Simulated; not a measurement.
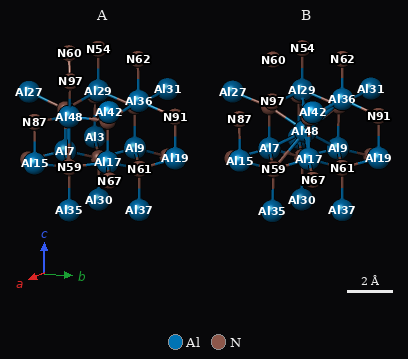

Two geometries of a defect cell of composition Al48N49 (cell charge +1), drawn at one scale. One is the start of a relaxation, the other its converged end. A ball-and-stick model of the atoms within 4.2 Å of the atom that moves most (axes of the cell of the calculation (origin shifted)), seen slightly off an axis.

Method: DFT, PBEsol, PAW, plane waves. Settings: plane-wave cutoff 420 eV; k-point mesh 1 × 1 × 1; mesh shifted by (0.25, 0.25, 0.25); no spin polarisation; atoms relaxed in a fixed cell; force threshold 0.03 eV/Å; at most 80 steps.

Question: Which of the two is the end point?

Answer: Structure A is the relaxed one. The largest move is that of an Al atom, 1.93 Å along [2 −1 1]. By element the largest moves are Al 1.93 Å, N 1.11 Å. The lattice vectors keep their values. Near-neighbour distances that change, for instance: Al–Al 2.040 → 4.019 Å, Al–N 3.719 → 1.899 Å, Al–N 2.066 → 3.574 Å, N–N 1.911 → 2.978 Å. New near contacts form, among them: Al–N (2.40 → 1.80 Å), Al–N (3.72 → 1.90 Å), N–N (1.90 → 1.30 Å). Near contacts open, among them: Al–N (2.07 → 3.57 Å). Among the angles between lasting bonds that change: Al–N–Al 169.4° → 114.0°, Al–N–Al 167.9° → 115.9°, Al–N–Al 132.7° → 179.9°. After 20 geometry steps the energy has fallen by 15.869 eV per cell of the calculation. Largest force component: 9 eV/Å at the start, 0.015 eV/Å at the end.

Limits of the set-up: the cell is charged, on a uniform background, and energies carry no finite-size correction.

Cost: a run of the PBEsol relaxation behind this (97 atoms in its input) needed 16 s (wall time) on one NVIDIA GB200 GPU, with 8 threads of Arm Neoverse V2. The command was `dft run in.yaml --threads 8 --pin off --max-ram 118750MiB --runs-dir r --events-out ev --progress --plain --backend cuda --devices 0, --max-vram 170GiB`. The host was shared, so the time is rough. The program was a development build.
